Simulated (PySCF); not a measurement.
# Run report: BSiH$_{5}$O$_{3}$, geometry relaxation

System: BSiH$_{5}$O$_{3}$, SMILES OB(O)O[SiH3].
Method: PBE0-D3(BJ)/def2-SVP geometry optimisation, gas phase (PySCF 2.14.0).

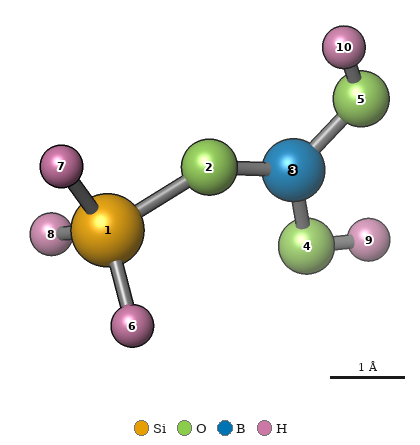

Fig. 1: The input geometry (ball-and-stick view, seen at a tilt; atoms are numbered from 1 in the order of the input). Bond lengths as drawn: B–O 1.34 to 1.36 Å, H–O 0.96 to 0.99 Å, H–Si 1.44 to 1.48 Å and O–Si 1.65 Å.

### Key numbers

| quantity | value |
| --- | --- |
| outcome | converged |
| total energy | −542.541010 hartree |
| dipole moment | 0.72 D |
| point group | Cs |
| hardware | 1 CPU thread, shared host |
| wall time | 22 s |
| peak memory | 0.51 GiB |

### The input
```
{"job": {"xc": "PBE0", "basis": "def2-SVP", "d3": "d3bj", "grid": 2, "kind": "geom", "shake": 0.01}, "charge": 0, "multiplicity": 1}
Si     1.729234    -0.129635     0.394606
O      0.243420     0.481276     0.001299
B     -1.030313     0.073927    -0.241438
O     -1.295700    -1.237664    -0.168825
O     -1.986473     0.971037    -0.553584
H      2.161094    -1.026800    -0.647424
H      2.495485     1.132645     0.419692
H      1.669855    -0.758200     1.690243
H     -2.252163    -1.417016    -0.331438
H     -1.692887     1.884847    -0.561658
```

The first line tells a small driver script what to run in PySCF; the rest is the geometry in Å.

Run as:
```bash
OMP_NUM_THREADS=1 python <driver script> task.json out
```

### Log
```
step   0  E = -542.53396635  max force = 0.032910
step   1  E = -542.54036639  max force = 0.012814
step   2  E = -542.54065112  max force = 0.006657
step   3  E = -542.54080130  max force = 0.004926
step   4  E = -542.54091078  max force = 0.001830
step   5  E = -542.54100243  max force = 0.001522
step   6  E = -542.54100867  max force = 0.000723
step   7  E = -542.54100995  max force = 0.000097
optimisation converged
```

### Trajectory as extended XYZ (Å, eV, eV/Å), 8 frames, from step=0 to step=7
```
10
Properties=species:S:1:pos:R:3:forces:R:3 step=0 energy=-14763.10119
Si    1.7292   -0.1296    0.3946   -0.6797   1.2316  -0.2981
O     0.2434    0.4813    0.0013   -0.3504   0.4210  -0.0923
B    -1.0303    0.0739   -0.2414    0.9510   0.4181   0.1268
O    -1.2957   -1.2377   -0.1688   -1.6923  -1.2105  -0.1679
O    -1.9865    0.9710   -0.5536   -0.8430   0.3001  -0.1819
H     2.1611   -1.0268   -0.6474    0.5055  -0.7010  -0.6146
H     2.4955    1.1326    0.4197    0.6208  -0.0328   0.1253
H     1.6699   -0.7582    1.6902    0.1500  -0.5326   0.8989
H    -2.2522   -1.4170   -0.3314    1.1615   0.1531   0.1723
H    -1.6929    1.8848   -0.5617    0.1767  -0.0471   0.0315
10
Properties=species:S:1:pos:R:3:forces:R:3 step=1 energy=-14763.27534
Si    1.6887   -0.0414    0.3551    0.0301   0.0265  -0.0089
O     0.1885    0.5815   -0.0388    0.2150   0.0739   0.0342
B    -1.0468    0.0568   -0.2670   -0.3579  -0.1888  -0.0552
O    -1.2575   -1.2908   -0.1918    0.6589   0.3250   0.1143
O    -2.0978    0.8786   -0.5743    0.1699  -0.1119   0.0525
H     2.1705   -0.9977   -0.6809   -0.0400  -0.0196  -0.0542
H     2.6400    1.1092    0.4259   -0.1047  -0.0312  -0.0090
H     1.6576   -0.7279    1.6767   -0.0500  -0.0053   0.0426
H    -2.1661   -1.5126   -0.3711   -0.5079  -0.1297  -0.1014
H    -1.8163    1.7977   -0.5860   -0.0134   0.0612  -0.0149
10
Properties=species:S:1:pos:R:3:forces:R:3 step=2 energy=-14763.28309
Si    1.6773   -0.0497    0.3533   -0.0295  -0.0802  -0.0026
O     0.1944    0.6053   -0.0389    0.0353   0.3423  -0.0254
B    -1.0422    0.0803   -0.2665    0.0282  -0.1678   0.0174
O    -1.1962   -1.2703   -0.1780   -0.2192  -0.0036  -0.0447
O    -2.1051    0.8806   -0.5766    0.1394  -0.0745   0.0420
H     2.1287   -1.0093   -0.6961   -0.0025  -0.0004  -0.0028
H     2.6371    1.0865    0.4306   -0.0011   0.0067   0.0034
H     1.6167   -0.7415    1.6736    0.0002   0.0009   0.0041
H    -2.1052   -1.5353   -0.3550    0.0580  -0.0181   0.0135
H    -1.8448    1.8068   -0.5987   -0.0088  -0.0053  -0.0048
10
Properties=species:S:1:pos:R:3:forces:R:3 step=3 energy=-14763.28718
Si    1.6757   -0.0441    0.3523    0.0123  -0.1234   0.0176
O     0.1987    0.6211   -0.0390   -0.0676   0.1327  -0.0300
B    -1.0310    0.0731   -0.2627   -0.0270  -0.0447  -0.0025
O    -1.1991   -1.2747   -0.1752   -0.1979  -0.1077  -0.0317
O    -2.0917    0.8698   -0.5738   -0.0422   0.0654  -0.0154
H     2.1166   -1.0023   -0.7040    0.0136   0.0060   0.0209
H     2.6354    1.0892    0.4343    0.0410   0.0178   0.0071
H     1.6041   -0.7391    1.6716    0.0209   0.0012  -0.0149
H    -2.1124   -1.5369   -0.3545    0.2533   0.0869   0.0481
H    -1.8355    1.7974   -0.6013   -0.0065  -0.0341   0.0008
10
Properties=species:S:1:pos:R:3:forces:R:3 step=4 energy=-14763.29016
Si    1.6688   -0.0444    0.3509    0.0214  -0.0841   0.0168
O     0.1977    0.6392   -0.0409   -0.0575   0.0941  -0.0259
B    -1.0286    0.0798   -0.2628    0.0240  -0.0176   0.0122
O    -1.1812   -1.2694   -0.1688   -0.0225  -0.0386  -0.0014
O    -2.0966    0.8653   -0.5762   -0.0447   0.0279  -0.0152
H     2.1038   -1.0028   -0.7071    0.0070   0.0053   0.0098
H     2.6434    1.0775    0.4409    0.0125   0.0044   0.0014
H     1.5906   -0.7451    1.6663    0.0089   0.0023  -0.0084
H    -2.0877   -1.5414   -0.3461    0.0489   0.0155   0.0096
H    -1.8495    1.7947   -0.6085    0.0021  -0.0090   0.0012
10
Properties=species:S:1:pos:R:3:forces:R:3 step=5 energy=-14763.29265
Si    1.6515   -0.0452    0.3476    0.0322  -0.0219   0.0148
O     0.1974    0.6843   -0.0447   -0.0494   0.0053  -0.0143
B    -1.0189    0.0968   -0.2610    0.0783   0.0336   0.0144
O    -1.1337   -1.2553   -0.1522    0.0619   0.0026   0.0142
O    -2.1049    0.8533   -0.5821   -0.0424  -0.0089  -0.0099
H     2.0690   -1.0027   -0.7174   -0.0006   0.0046  -0.0027
H     2.6566    1.0495    0.4552   -0.0096  -0.0023  -0.0043
H     1.5527   -0.7581    1.6544   -0.0048   0.0035  -0.0010
H    -2.0289   -1.5567   -0.3260   -0.0743  -0.0294  -0.0131
H    -1.8802    1.7874   -0.6258    0.0089   0.0129   0.0018
10
Properties=species:S:1:pos:R:3:forces:R:3 step=6 energy=-14763.29282
Si    1.6503   -0.0454    0.3475    0.0167  -0.0078   0.0081
O     0.1977    0.6890   -0.0461   -0.0255  -0.0039  -0.0103
B    -1.0168    0.0986   -0.2615    0.0372   0.0189   0.0128
O    -1.1284   -1.2541   -0.1503    0.0172  -0.0043   0.0025
O    -2.1060    0.8513   -0.5831   -0.0174  -0.0048  -0.0057
H     2.0668   -1.0019   -0.7187   -0.0012   0.0025  -0.0021
H     2.6567    1.0476    0.4567   -0.0048  -0.0004  -0.0021
H     1.5476   -0.7589    1.6534   -0.0038   0.0019  -0.0002
H    -2.0238   -1.5589   -0.3230   -0.0221  -0.0074  -0.0037
H    -1.8834    1.7861   -0.6272    0.0036   0.0053   0.0007
10
Properties=species:S:1:pos:R:3:forces:R:3 step=7 energy=-14763.29285
Si    1.6503   -0.0451    0.3476    0.0017   0.0000   0.0018
O     0.1978    0.6899   -0.0471   -0.0022  -0.0019  -0.0020
B    -1.0158    0.0987   -0.2612    0.0013   0.0018  -0.0028
O    -1.1267   -1.2544   -0.1499   -0.0044  -0.0038   0.0005
O    -2.1064    0.8497   -0.5836    0.0001   0.0004   0.0015
H     2.0670   -1.0010   -0.7188   -0.0002   0.0007  -0.0002
H     2.6559    1.0483    0.4568    0.0000   0.0006   0.0002
H     1.5454   -0.7580    1.6536   -0.0008   0.0003   0.0000
H    -2.0226   -1.5596   -0.3221    0.0050   0.0029   0.0012
H    -1.8843    1.7849   -0.6277   -0.0006  -0.0011  -0.0003
```

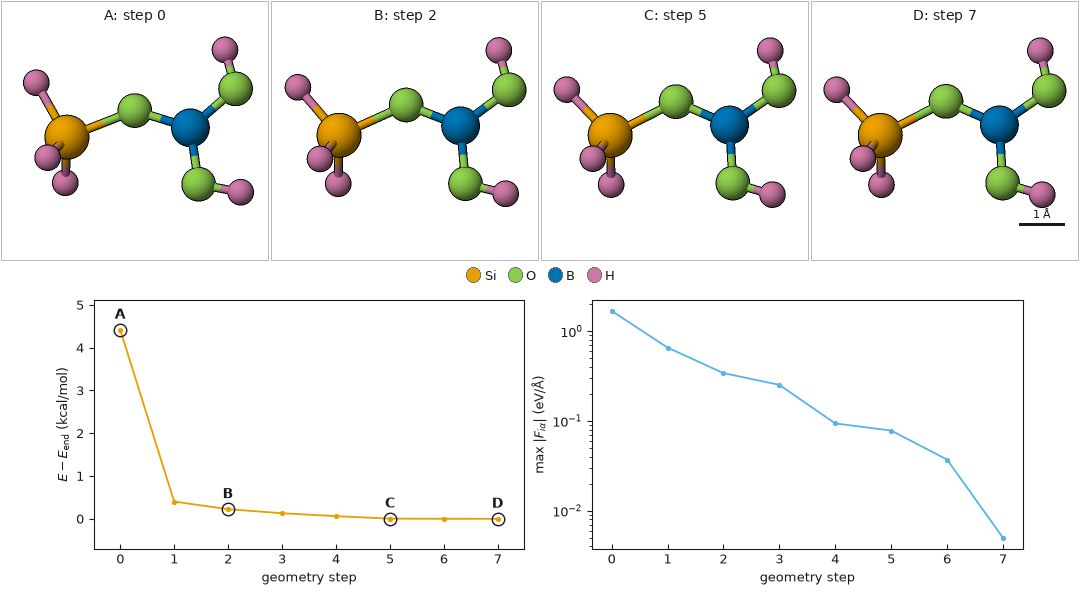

Fig. 2: Frames of the relaxation (ball-and-stick view, seen at a tilt) above the curves, on which the letters mark them (steps are counted from 0).

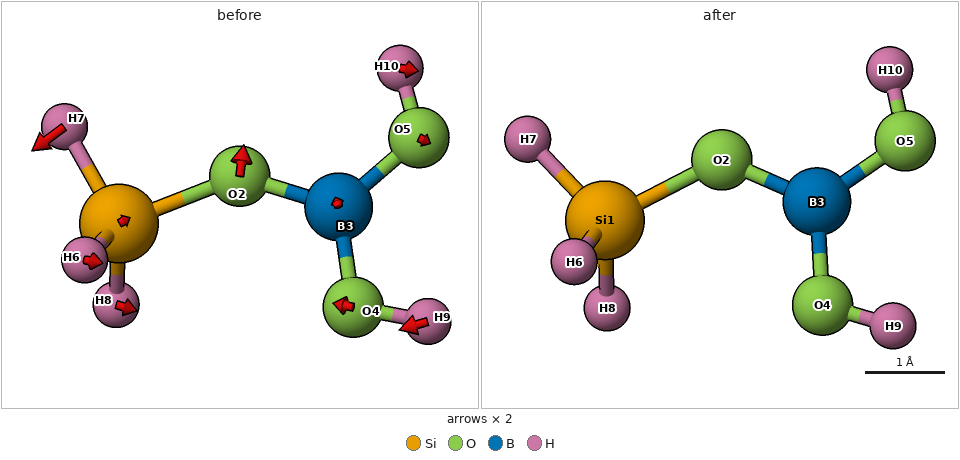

Fig. 3: Before (left) and after (right) the relaxation, at one scale (ball-and-stick view, seen at a tilt). The red arrows give the displacements, magnified 2 times. The energy falls by 4.42 kcal/mol in 7 geometry steps. The largest force component goes from 1.7 to 0.005 eV/Å. H7 moves most after the best rigid fit: 0.27 Å. By element the largest moves are H 0.27 Å, O 0.22 Å, Si 0.09 Å, B 0.08 Å. Among the contacts that change: Si1–H6 1.441 → 1.492 Å, O4–H9 0.987 → 0.962 Å, B3–O4 1.340 → 1.362 Å, Si1–O2 1.654 → 1.675 Å. Among the angles that change: Si1–O2–B3 140.7° → 128.1°, O2–Si1–H7 98.9° → 106.3°, B3–O5–H10 114.8° → 111.2°. (Atoms are counted from 1 in the order of the input.)

Hardware: one thread of AMD EPYC 9R45. The machine was shared with other jobs.
